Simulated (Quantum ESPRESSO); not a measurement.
# Band gap under strain: 2H-MoOS monolayer

Runs of 2H-MoOS monolayer, by PBE in Quantum ESPRESSO; each point is a run of its own.

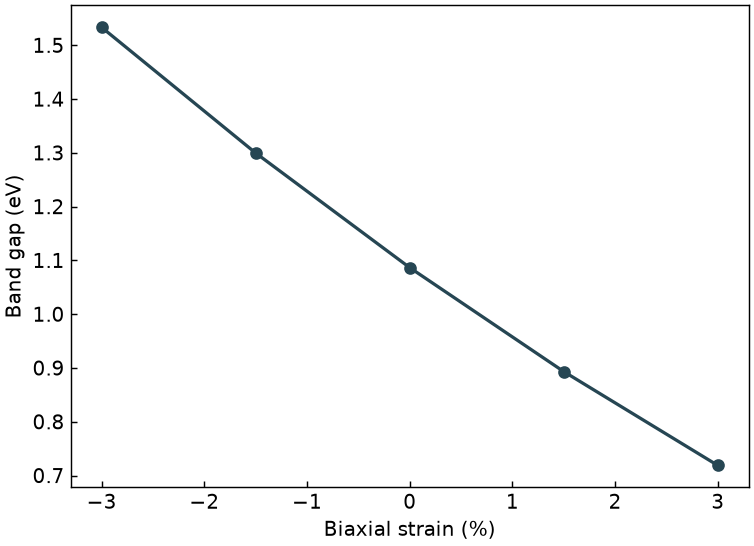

The gap is 1.09 eV in the starting cell, from which the strain counts, 1.53 eV at −3 % and 0.72 eV at +3 %. The gaps are taken between the mesh's k-points, so a finer mesh can make them a little smaller.

| Biaxial strain (%) | Band gap (eV) |
| --- | --- |
| −3 | 1.53 |
| −1.5 | 1.30 |
| 0 | 1.09 |
| 1.5 | 0.893 |
| 3 | 0.719 |

Values given without a source come from calculations.

Measured cost: 5.1 min on 2 MPI ranks of Arm Neoverse V2, shared host (Quantum ESPRESSO, whole script of 5 runs, PBE, MoSO, k-mesh 18×18×1, cutoff 40 Ry).

[This study's Quantum ESPRESSO runs used version 7.5.]
